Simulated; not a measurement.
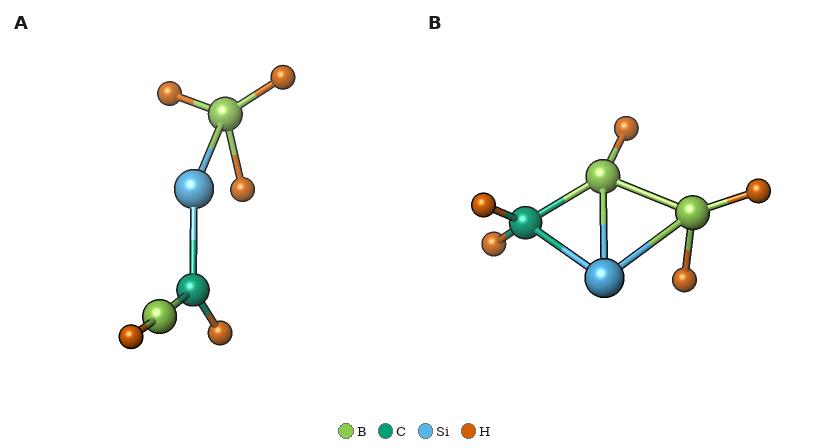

2 stationary structures of one formula. The species has charge +1 and is a spin singlet. Geometries: PBE0-D4/def2-TZVP. Electronic energies: PBE0-D4/def2-TZVP, without zero-point energy. No frequency run is at hand to confirm each as a minimum. Each is one conformer, not always the lowest.

Question: Which is lowest in energy, and by how much?

Answer: B is lowest; A lies 104.4 kJ/mol above it.

Give E(B) − E(A) in kJ/mol at these levels too: B3LYP-D4/def2-TZVPP; PBE-D4/def2-TZVPP; PBE0-D4/def2-TZVP; ωB97M-V/def2-TZVPP; r2SCAN-D4/def2-TZVPP; RHF-CCSD(T) (frozen core)/def2-TZVPP; PBE0-D4/def2-TZVPP.

```tsv
level	E(B) − E(A) (kJ/mol)
B3LYP-D4/def2-TZVPP	−73.2
PBE-D4/def2-TZVPP	−106.3
PBE0-D4/def2-TZVP	−104.4
ωB97M-V/def2-TZVPP	−86.1
r2SCAN-D4/def2-TZVPP	−101.4
RHF-CCSD(T) (frozen core)/def2-TZVPP	−86.4
PBE0-D4/def2-TZVPP	−104.6
```

Timing: 14 timed runs behind this (inputs of 9 atoms) took 2.7 to 65 s of wall time each (median 6 s), on 2 threads of Arm Neoverse V1. The hosts were shared, so the times are rough. The program was a development build.
